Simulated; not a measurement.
**Nudged elastic band of CHFSSi**

CHFSSi, computed with RKS PBE-D4/cc-pVDZ.

It belongs to a series of runs on one base structure; here: band between the two ends.

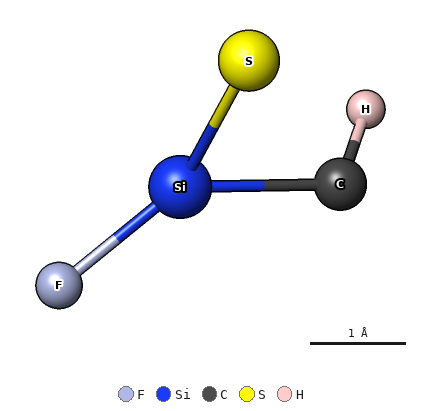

The input geometry (ball-and-stick view, seen at a tilt).

Input:
```yaml
crystal:
  periodic: [false, false, false]
  atoms:
    - { symbol: F, position_ang: [-0.363054, -1.703792, 1.473543] }
    - { symbol: Si, position_ang: [-0.169235, -0.566985, 0.300002] }
    - { symbol: C, position_ang: [0.656472, 0.979105, 0.045391] }
    - { symbol: S, position_ang: [-1.485711, 0.263028, -0.999049] }
    - { symbol: H, position_ang: [1.361538, 1.028643, -0.819877] }
basis:
  gaussian: { orbitals: cc-pVDZ }
hamiltonian:
  xc: pbe
  dispersion: d4
neb:
  order_check: false
  images: 6
  f_tol: 0.03
  max_iterations: 60
  climbing: false
  final_atoms:
    - { symbol: F, position_ang: [-0.35847704, -1.96709936, 1.14261337] }
    - { symbol: Si, position_ang: [-0.07016095, -0.3498928, 0.91657577] }
    - { symbol: C, position_ang: [0.07671478, 1.41662868, 0.77456459] }
    - { symbol: S, position_ang: [-0.43888148, 0.52877074, -1.11125251] }
    - { symbol: H, position_ang: [0.79081469, 0.37159174, -1.72249122] }
  initial_path:
    images:
      - { positions_ang: [[-0.363054, -1.703792, 1.473543], [-0.169235, -0.566985, 0.300002], [0.656472, 0.979105, 0.045391], [-1.485711, 0.263028, -0.999049], [1.361538, 1.028643, -0.819877]] }
      - { positions_ang: [[-0.43632342, -1.75237099, 1.45190029], [-0.13441353, -0.56759081, 0.40771037], [0.66785641, 0.98824409, 0.1199052], [-1.27705782, 0.29601872, -1.00730739], [1.17994836, 1.035698, -0.97219847]] }
      - { positions_ang: [[-0.50959284, -1.80094998, 1.43025758], [-0.09959206, -0.56819663, 0.51541873], [0.67924083, 0.99738317, 0.1944194], [-1.06840464, 0.32900944, -1.01556578], [0.99835871, 1.042753, -1.12451994]] }
      - { positions_ang: [[-0.58286226, -1.84952898, 1.40861487], [-0.06477059, -0.56880244, 0.6231271], [0.69062524, 1.00652226, 0.2689336], [-0.85975146, 0.36200016, -1.02382416], [0.81676907, 1.049808, -1.27684141]] }
      - { positions_ang: [[-0.58220841, -1.88714431, 1.36133921], [-0.05061715, -0.53778927, 0.71120907], [0.60780278, 1.06902564, 0.37310125], [-0.71020439, 0.39996341, -1.03985324], [0.73523717, 0.95594353, -1.4057863]] }
      - { positions_ang: [[-0.50763129, -1.91379599, 1.28843059], [-0.05713175, -0.47515711, 0.77966464], [0.43077345, 1.18489332, 0.50692237], [-0.61976342, 0.44289919, -1.06365299], [0.75376301, 0.7611596, -1.5113546]] }
      - { positions_ang: [[-0.43305416, -1.94044767, 1.21552198], [-0.06364635, -0.41252496, 0.8481202], [0.25374412, 1.300761, 0.64074348], [-0.52932245, 0.48583496, -1.08745275], [0.77228885, 0.56637567, -1.61692291]] }
      - { positions_ang: [[-0.35847704, -1.96709936, 1.14261337], [-0.07016095, -0.3498928, 0.91657577], [0.07671478, 1.41662868, 0.77456459], [-0.43888148, 0.52877074, -1.11125251], [0.79081469, 0.37159174, -1.72249122]] }
```

Launch command:
```bash
dft run input.yaml --threads 1 --pin off --max-ram 2048MiB --backend cpu --events-out ev --progress --plain --runs-dir out
```

The program's output:
```
Engine: dft, aarch64-unknown-linux-gnu
Functional definition: PBE
  parameter kappa = 0.804
  parameter beta = 0.06672455060314922
  exchange = pbe_x(kappa = kappa, mu = beta*pi^2/3)
  correlation = pbe_c(beta = beta)
863 factors; their error is unknown
mean field evaluation 1: about -22458.2689 eV, gradient 6.2e1 eV
mean field evaluation 2: about -22402.9678 eV, gradient 1.1e2 eV
mean field evaluation 4: about -22467.8267 eV, gradient 1.8e1 eV
mean field evaluation 8: about -22468.7631 eV, gradient 2.0e-1 eV
mean field evaluation 16: about -22468.7301 eV, gradient 4.2e-4 eV
mean field -22468.73010509 eV, -825.7106015097 hartree, gradient 4.6e-5 eV, S^2 0.000000; 0 other end points of the search recorded, 0 dependent functions left out
the calculation of the forces begins
reference -22468.73013340 eV, -825.7106025501 hartree; 23, 23 occupied and 46, 46 virtual orbitals, 863 factors
863 factors; their error is unknown
mean field evaluation 32: about -22467.2122 eV, gradient 2.5e-2 eV
mean field -22467.21221668 eV, -825.6548201396 hartree, gradient 5.5e-5 eV, S^2 0.000000; 0 other end points of the search recorded, 0 dependent functions left out
[... from here on the field's lines of each further geometry are left out, up to the last ...]
NEB iter   1: max|band force component| = 5.111e0 eV/Å  barrier→ = 3.5239 eV  barrier← = 2.0063 eV  Δτ_max = 0.2000 Å  (294 SCF iters)
NEB iter   2: max|band force component| = 1.610e0 eV/Å  barrier→ = 2.4634 eV  barrier← = 0.9458 eV  Δτ_max = 0.2000 Å  (210 SCF iters)
NEB iter   3: max|band force component| = 1.953e0 eV/Å  barrier→ = 2.3284 eV  barrier← = 0.8108 eV  Δτ_max = 0.0898 Å  (203 SCF iters)
NEB iter   4: max|band force component| = 4.051e-1 eV/Å  barrier→ = 2.2130 eV  barrier← = 0.6954 eV  Δτ_max = 0.0795 Å  (187 SCF iters)
NEB iter   5: max|band force component| = 2.934e-1 eV/Å  barrier→ = 2.1675 eV  barrier← = 0.6499 eV  Δτ_max = 0.0786 Å  (192 SCF iters)
NEB iter   6: max|band force component| = 2.127e-1 eV/Å  barrier→ = 2.1431 eV  barrier← = 0.6255 eV  Δτ_max = 0.0727 Å  (186 SCF iters)
NEB iter   7: max|band force component| = 2.042e-1 eV/Å  barrier→ = 2.1388 eV  barrier← = 0.6212 eV  Δτ_max = 0.0838 Å  (190 SCF iters)
NEB iter   8: max|band force component| = 2.004e-1 eV/Å  barrier→ = 2.1471 eV  barrier← = 0.6295 eV  Δτ_max = 0.0127 Å  (189 SCF iters)
NEB iter   9: max|band force component| = 1.142e-1 eV/Å  barrier→ = 2.1460 eV  barrier← = 0.6284 eV  Δτ_max = 0.0093 Å  (182 SCF iters)
NEB iter  10: max|band force component| = 3.805e-2 eV/Å  barrier→ = 2.1459 eV  barrier← = 0.6283 eV  Δτ_max = 0.0046 Å  (169 SCF iters)
the calculation of the forces begins
reference -22467.03061920 eV, -825.6481465554 hartree; 23, 23 occupied and 46, 46 virtual orbitals, 863 factors
863 factors; their error is unknown
mean field evaluation 704: about -22457.3114 eV, gradient 5.8e1 eV
mean field -22466.57821269 eV, -825.6315209227 hartree, gradient 1.7e-5 eV, S^2 0.000000; 1 other end points of the search recorded, 0 dependent functions left out
the calculation of the forces begins
reference -22466.57824085 eV, -825.6315219577 hartree; 23, 23 occupied and 46, 46 virtual orbitals, 863 factors
NEB iter  11: max|band force component| = 1.578e-2 eV/Å  barrier→ = 2.1459 eV  barrier← = 0.6283 eV  Δτ_max = 0.0000 Å  (348 SCF iters)
```

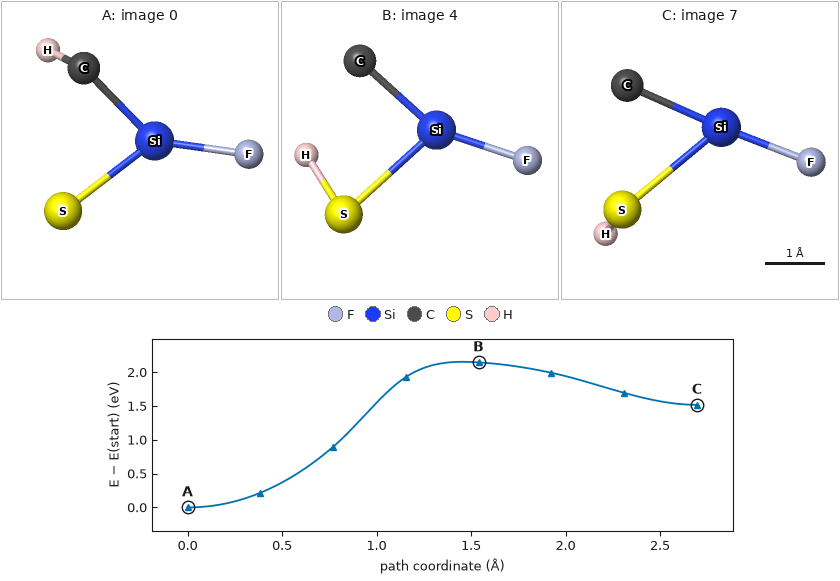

Images of the last band (counted from 0; ball-and-stick, seen on its broad side) above the energy along the path; the line is a cubic interpolation that uses the forces. The highest image is number 4, 2.146 eV above the start and 0.628 eV above the end; the end lies 1.518 eV above the start. The path is 2.70 Å long. The band converged in 11 iterations.

```
Total energy: -22466.71796148 eV, -825.6366565959 hartree
Atom 0 at    -0.608849    -1.807401     1.285169 Å, force    -0.003661    -0.031864    -0.015787 eV/Å
Atom 1 at     0.032022    -0.440727     0.616435 Å, force     0.010749     0.017072     0.042512 eV/Å
Atom 2 at     0.827760     1.153556     0.638205 Å, force    -0.014668     0.023073     0.072678 eV/Å
Atom 3 at    -0.765180     0.250281    -1.299043 Å, force     0.033188     0.049350     0.030322 eV/Å
Atom 4 at     0.514257     0.844290    -1.240756 Å, force    -0.025608    -0.057631    -0.129726 eV/Å
Dipole moment:    -0.017929    -0.249442    -0.084517 e Å
this run last wrote the band of iteration 11 to [file]
```

The last band as extended XYZ (Å, eV, eV/Å):
```
5
Properties=species:S:1:pos:R:3:forces:R:3 image=0 energy=-22468.86382
F    -0.3631   -1.7038    1.4735    0.0020   0.0047   0.0038
Si   -0.1692   -0.5670    0.3000    0.0128  -0.0098   0.0032
C     0.6565    0.9791    0.0454    0.0060  -0.0053  -0.0089
S    -1.4857    0.2630   -0.9990   -0.0046   0.0117  -0.0105
H     1.3615    1.0286   -0.8199   -0.0162  -0.0012   0.0124
5
Properties=species:S:1:pos:R:3:forces:R:3 image=1 energy=-22468.64736
F    -0.4542   -1.7215    1.4428    0.1621   0.0167   0.1087
Si   -0.0680   -0.5599    0.3456   -0.2206  -0.1003  -0.1920
C     0.7337    1.0369    0.1425   -0.4073  -0.0465  -0.2218
S    -1.3152    0.2747   -1.0208   -0.4240  -0.0247   0.1716
H     1.1037    0.9698   -0.9101    0.8898   0.1549   0.1336
5
Properties=species:S:1:pos:R:3:forces:R:3 image=2 energy=-22467.96832
F    -0.5245   -1.7284    1.3995    0.2075   0.1433   0.1947
Si   -0.0011   -0.5252    0.4078   -0.3590  -0.2260  -0.6398
C     0.8545    1.0582    0.2278   -0.5590   0.0014  -0.6895
S    -1.1547    0.2713   -1.1034   -0.9459  -0.2622   0.3683
H     0.8258    0.9242   -0.9318    1.6565   0.3436   0.7663
5
Properties=species:S:1:pos:R:3:forces:R:3 image=3 energy=-22466.93528
F    -0.5873   -1.7605    1.3446    0.0680   0.1345   0.1544
Si    0.0398   -0.4867    0.5117   -0.0950  -0.1635  -0.4822
C     0.9008    1.0798    0.3783   -0.2695  -0.0493  -0.9895
S    -0.9520    0.2876   -1.2113   -0.4505  -0.1588   0.0421
H     0.5987    0.8798   -1.0233    0.7471   0.2371   1.2751
5
Properties=species:S:1:pos:R:3:forces:R:3 image=4 energy=-22466.71793
F    -0.6088   -1.8074    1.2852   -0.0037  -0.0319  -0.0158
Si    0.0320   -0.4407    0.6164    0.0107   0.0171   0.0425
C     0.8278    1.1536    0.6382   -0.0147   0.0231   0.0727
S    -0.7652    0.2503   -1.2990    0.0332   0.0493   0.0303
H     0.5143    0.8443   -1.2408   -0.0256  -0.0576  -0.1297
5
Properties=species:S:1:pos:R:3:forces:R:3 image=5 energy=-22466.87149
F    -0.5497   -1.8775    1.2375    0.0369  -0.0900  -0.0606
Si    0.0081   -0.4061    0.7264    0.0011   0.0222   0.1486
C     0.5491    1.2794    0.7752   -0.1546   0.0699   0.1532
S    -0.6406    0.2788   -1.2779    0.0029   0.2126   0.1644
H     0.6330    0.7254   -1.4612    0.1138  -0.2147  -0.4056
5
Properties=species:S:1:pos:R:3:forces:R:3 image=6 energy=-22467.16887
F    -0.4721   -1.9354    1.2209    0.0685  -0.1093  -0.0583
Si   -0.0171   -0.3937    0.8249   -0.0072  -0.0155   0.1865
C     0.2762    1.3488    0.7815   -0.2673   0.0388   0.0118
S    -0.5301    0.3935   -1.1955    0.0829   0.4021   0.2786
H     0.7430    0.5869   -1.6319    0.1231  -0.3161  -0.4186
5
Properties=species:S:1:pos:R:3:forces:R:3 image=7 energy=-22467.34624
F    -0.3585   -1.9671    1.1426    0.0029   0.0051  -0.0005
Si   -0.0702   -0.3499    0.9166   -0.0031  -0.0105   0.0036
C     0.0767    1.4166    0.7746    0.0009   0.0029  -0.0015
S    -0.4389    0.5288   -1.1113   -0.0009   0.0040  -0.0028
H     0.7908    0.3716   -1.7225    0.0001  -0.0015   0.0012
```

Results in brief:

```tsv
quantity	value
outcome	converged
highest image above the start	2.146 eV
highest image above the end	0.628 eV
hardware	1 thread of Arm Neoverse V1, 24 GiB of memory available, shared host
wall time	2 min
peak memory	0.13 GiB
```

Remarks:

Whether the highest image is a saddle point, and of what order, was not checked.
